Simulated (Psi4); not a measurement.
**doublet [CH2Cl2]+ at 4 levels**

Wanted: a comparison of 4 runs (U-wB97M-V/aug-cc-pVDZ, UB2PLYP/aug-cc-pVDZ, UCAM-B3LYP/aug-cc-pVDZ, UM06-2X/aug-cc-pVDZ) of doublet [CH2Cl2]+. 

The calculation is run with Psi4 1.11.

1 further run of the same task is left out (set aside as unsound or not needed).

## (1) The molecule

The species is [CH2Cl2]+ (5 atoms), meant as a doublet with charge +1. SMILES of the parent species: `ClCCl`. Geometry: relaxed at PBE0-D4/def2-TZVP. That shape belongs to the parent species and isn't relaxed for this state.

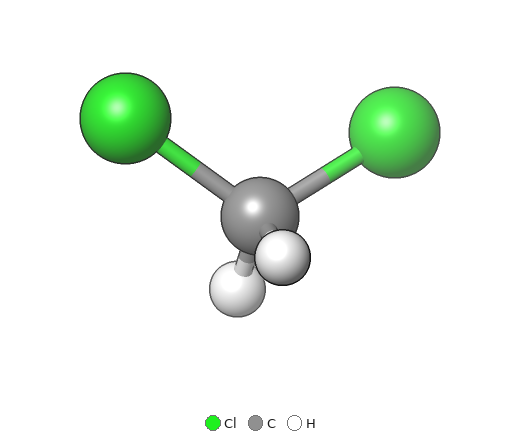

Viewed from a chosen angle; chlorine green, carbon grey, hydrogen white.

## (2) The energy at U-wB97M-V/aug-cc-pVDZ (run 1)

Contents of calc.inp:

```
memory 1600 mb

molecule m {
  1 2
  Cl
  C 1 r2
  Cl 2 r3 1 a3
  H 2 r4 1 a4 3 d4
  H 2 r5 4 a5 1 d5

  r2 = 1.762328
  r3 = 1.762332
  a3 = 112.89516
  r4 = 1.08572
  a4 = 108.14232
  d4 = 119.60839
  r5 = 1.085714
  a5 = 111.42011
  d5 = -118.72019
  symmetry c1
  no_reorient
  no_com
}

set {
  basis aug-cc-pVDZ
  reference uks
  puream true
  e_convergence 1e-09
  d_convergence 1e-08
  scf_type pk
  dft_radial_points 99
  dft_spherical_points 590
  maxiter 100
}

result, w = energy('wb97m-v', return_wfn=True)
```

Started as:

```bash
$ psi4 -n 1 calc.inp calc.out
```

calc.out:

```text
[...]
  Running in c1 symmetry.
[...]
  Nuclear repulsion =  134.840205172746010
[...]
  Multiplicity = 2
[...]
  Nalpha       = 21
  Nbeta        = 20
[...]
    Number of basis functions: 95
[...]
   @UKS iter   1:  -959.21087554345991    2.71299e-01   1.83148e-03 ADIIS/DIIS
[...]
   @UKS iter  12:  -959.23423030337585   -2.27374e-12   4.98605e-09 DIIS
[...]
   @S^2 Observed:                7.525064839E-01
[...]
    Orbital Energies [Eh]
    ---------------------
    Alpha Occupied:
       1A   -102.188218     2A   -102.188217     3A    -10.743625
       4A     -9.949968     5A     -9.949944     6A     -7.653037
       7A     -7.653035     8A     -7.652871     9A     -7.652870
      10A     -7.642779    11A     -7.642778    12A     -1.307801
      13A     -1.230443    14A     -1.051155    15A     -0.872825
      16A     -0.830688    17A     -0.812255    18A     -0.710559
      19A     -0.692375    20A     -0.680928    21A     -0.671900
    Alpha Virtual:
      22A     -0.170633    23A     -0.132659    24A     -0.132604
      25A     -0.102479    26A     -0.083685    27A     -0.071645
[...]
  @UKS Final Energy:  -959.23423030337585
   => Energetics <=
    Nuclear Repulsion Energy =            134.8402051727460105
    One-Electron Energy =               -1579.6649391061046117
    Two-Electron Energy =                 533.1431558276939313
    DFT Exchange-Correlation Energy =     -47.7222063688199256
    Empirical Dispersion Energy =           0.0000000000000000
    VV10 Nonlocal Energy =                  0.1695541711088107
    Total Energy =                       -959.2342303033758526
[...]
 Multipole Moments:
 ------------------------------------------------------------------------------------
     Multipole            Electronic (a.u.)      Nuclear  (a.u.)        Total (a.u.)
 ------------------------------------------------------------------------------------
 L = 1.  Multiply by 2.5417464519 to convert [e a0] to [Debye]
 Dipole X            :         -0.0000061            0.0000106            0.0000045
 Dipole Y            :         -1.7667969            2.4712218            0.7044249
 Dipole Z            :         -1.1717418            1.6389198            0.4671780
 Magnitude           :                                                    0.8452631
[...]
```

It took 89 s on 1 thread of Intel Xeon Platinum 8488C (Sapphire Rapids), shared host; peak memory 1 GiB.

## (3) A single-point energy at UB2PLYP/aug-cc-pVDZ (density fitting for correlation) (run 2)

Contents of input.dat:

```
memory 1600 mb

molecule m {
  1 2
  Cl     1.630750    -0.338670     0.265360
  C     -0.101090    -0.082670     0.062890
  Cl    -0.474220     1.284450    -0.984760
  H     -0.525010    -0.976700    -0.384090
  H     -0.530410     0.113600     1.040610
  symmetry c1
  no_reorient
  no_com
}

set {
  reference uks
  puream true
  e_convergence 1e-09
  d_convergence 1e-08
  scf_type pk
  dft_radial_points 99
  dft_spherical_points 590
  num_frozen_docc 11
  maxiter 100
}

energy('b2plyp/aug-cc-pVDZ')
```

Started as:

```bash
$ psi4 -n 1 input.dat output.dat
```

output.dat:

```text
[...]
  Running in c1 symmetry.
[...]
  Nuclear repulsion =  134.840211842416522
[...]
  Multiplicity = 2
[...]
  Nalpha       = 21
  Nbeta        = 20
[...]
    Number of basis functions: 95
[...]
   @UKS iter   1:  -958.80575961992224    2.68128e-01   2.04080e-03 DIIS/ADIIS
[...]
   @UKS iter  14:  -958.82956558529509   -2.61480e-12   4.89994e-09 DIIS
[...]
   @S^2 Observed:                7.560929028E-01
[...]
    Orbital Energies [Eh]
    ---------------------
    Alpha Occupied:
       1A   -103.232002     2A   -103.231999     3A    -11.014647
       4A    -10.224772     5A    -10.224748     6A     -7.865814
       7A     -7.865811     8A     -7.862455     9A     -7.862452
      10A     -7.854579    11A     -7.854577    12A     -1.310095
      13A     -1.229729    14A     -1.034807    15A     -0.845275
      16A     -0.794731    17A     -0.774993    18A     -0.684269
      19A     -0.656236    20A     -0.653873    21A     -0.636298
    Alpha Virtual:
      22A     -0.194494    23A     -0.152045    24A     -0.143992
      25A     -0.110205    26A     -0.090695    27A     -0.079182
[...]
  @UKS Final Energy:  -958.82956558529509
   => Energetics <=
    Nuclear Repulsion Energy =            134.8402118424165224
    One-Electron Energy =               -1579.6878871906906170
    Two-Electron Energy =                 515.7165227935254279
    DFT Exchange-Correlation Energy =     -29.6984130305463978
    Empirical Dispersion Energy =           0.0000000000000000
    VV10 Nonlocal Energy =                  0.0000000000000000
    Total Energy =                       -958.8295655852950858
[...]
 Multipole Moments:
 ------------------------------------------------------------------------------------
     Multipole            Electronic (a.u.)      Nuclear  (a.u.)        Total (a.u.)
 ------------------------------------------------------------------------------------
 L = 1.  Multiply by 2.5417464519 to convert [e a0] to [Debye]
 Dipole X            :        -33.7416979           34.0132750            0.2715771
 Dipole Y            :        -27.5930334           27.8151434            0.2221100
 Dipole Z            :         20.9883171          -21.1572603           -0.1689432
 Magnitude           :                                                    0.3893954
[...]
```

It took 27 s on 1 thread of Intel Xeon Platinum 8488C (Sapphire Rapids), shared host; peak memory 0.83 GiB.

Run 3 isn't shown in full; the table further down has it.

## (4) Energy and gradient at UM06-2X/aug-cc-pVDZ (run 4)

Contents of run.py:

```python
import psi4

psi4.set_memory('1600 MB')
psi4.set_num_threads(1)
psi4.set_output_file('ch2cl2.out', False)

geom = psi4.geometry("""
1 2
Cl     3.08167088    -0.63999355     0.50145772
C     -0.19103241    -0.15622366     0.11884488
Cl    -0.89614592     2.42725872    -1.86092670
H     -0.99212511    -1.84569551    -0.72582491
H     -1.00232963     0.21467289     1.96646790
units bohr
symmetry c1
no_reorient
no_com
""")

psi4.set_options({
    'basis': 'aug-cc-pVDZ',
    'reference': 'uks',
    'puream': True,
    'e_convergence': 1e-09,
    'd_convergence': 1e-08,
    'scf_type': 'pk',
    'dft_radial_points': 99,
    'dft_spherical_points': 590,
    'maxiter': 100,
})

e_tot, wfn = psi4.gradient('M06-2X', return_wfn=True)
psi4.oeprop(wfn, 'MAYER_INDICES', 'WIBERG_LOWDIN_INDICES', 'DIPOLE', title='M06-2X')
print('gradient / Eh bohr^-1')
print(e_tot.np.round(6))
print(f'energy = {wfn.energy():.10f} Eh')
```

Started as:

```bash
$ python run.py
```

ch2cl2.out:

```text
[...]
  Running in c1 symmetry.
[...]
  Nuclear repulsion =  134.840211887905980
[...]
  Multiplicity = 2
[...]
  Nalpha       = 21
  Nbeta        = 20
[...]
    Number of basis functions: 95
[...]
   @UKS iter   1:  -959.21538926401695    3.06363e-01   2.25658e-03 DIIS/ADIIS
[...]
   @UKS iter  13:  -959.24151059926123   -1.25056e-12   3.95979e-09 DIIS
[...]
   @S^2 Observed:                7.536694439E-01
[...]
  @UKS Final Energy:  -959.24151059926123
   => Energetics <=
    Nuclear Repulsion Energy =            134.8402118879059799
    One-Electron Energy =               -1579.8929215575619764
    Two-Electron Energy =                 515.3222859007356647
    DFT Exchange-Correlation Energy =     -29.5110868303408544
    Empirical Dispersion Energy =           0.0000000000000000
    VV10 Nonlocal Energy =                  0.0000000000000000
    Total Energy =                       -959.2415105992612325
[...]
  -Total Gradient:
     Atom            X                  Y                   Z
    ------   -----------------  -----------------  -----------------
       1        0.014885968506     0.002311893200    -0.001712858920
       2       -0.036126868711    -0.029542604167     0.022475530194
       3        0.002472494698     0.011884518814    -0.009085493790
       4        0.009353929757     0.015796086314     0.004759230652
       5        0.009435956984    -0.000432329417    -0.016449768125
[...]
 Multipole Moments:
 ------------------------------------------------------------------------------------
     Multipole            Electronic (a.u.)      Nuclear  (a.u.)        Total (a.u.)
 ------------------------------------------------------------------------------------
 L = 1.  Multiply by 2.5417464519 to convert [e a0] to [Debye]
 Dipole X            :        -33.7470492           34.0132751            0.2662259
 Dipole Y            :        -27.5974302           27.8151433            0.2177132
 Dipole Z            :         20.9916613          -21.1572604           -0.1655991
 Magnitude           :                                                    0.3817045
[...]
```

Standard output:

```text
gradient / Eh bohr^-1
[[ 0.014886  0.002312 -0.001713]
 [-0.036127 -0.029543  0.022476]
 [ 0.002472  0.011885 -0.009085]
 [ 0.009354  0.015796  0.004759]
 [ 0.009436 -0.000432 -0.01645 ]]
energy = -959.2415105993 Eh
```

It took 70 s on 1 thread of Intel Xeon Platinum 8488C (Sapphire Rapids), shared host; peak memory 0.93 GiB.

## (5) The series

| run | level | frozen core orbitals | fitting correlation | energy (Eh) | HOMO energy (eV) | LUMO energy (eV) | ⟨S²⟩ | wall time |
| --- | --- | --- | --- | --- | --- | --- | --- | --- |
| 1 | U-wB97M-V/aug-cc-pVDZ | 0 | – | -959.234230 | -17.38 | -11.74 | 0.753 | 89 s |
| 2 | UB2PLYP/aug-cc-pVDZ (density fitting for correlation) | 11 | density fitting | -958.979097 | -15.89 | -12.50 | 0.756 | 27 s |
| 3 | UCAM-B3LYP/aug-cc-pVDZ | 0 | – | -959.304054 | -16.53 | -12.57 | 0.753 | 74 s |
| 4 | UM06-2X/aug-cc-pVDZ | 0 | – | -959.241511 | -16.37 | -12.85 | 0.754 | 70 s |

## (6) Outcome

| quantity | value |
| --- | --- |
| run 4: total energy | -959.24151 Eh |
| run 4: HOMO energy (highest over α and β) | -16.37 eV |
| run 4: LUMO energy (lowest over α and β) | -12.85 eV |
| run 4: ⟨S²⟩ | 0.754 |
| run 4: largest force on an atom | 2.664 eV/Å |

Totals of different functionals can't be ranked against each other. All runs together took 4.3 min, the longest 89 s.
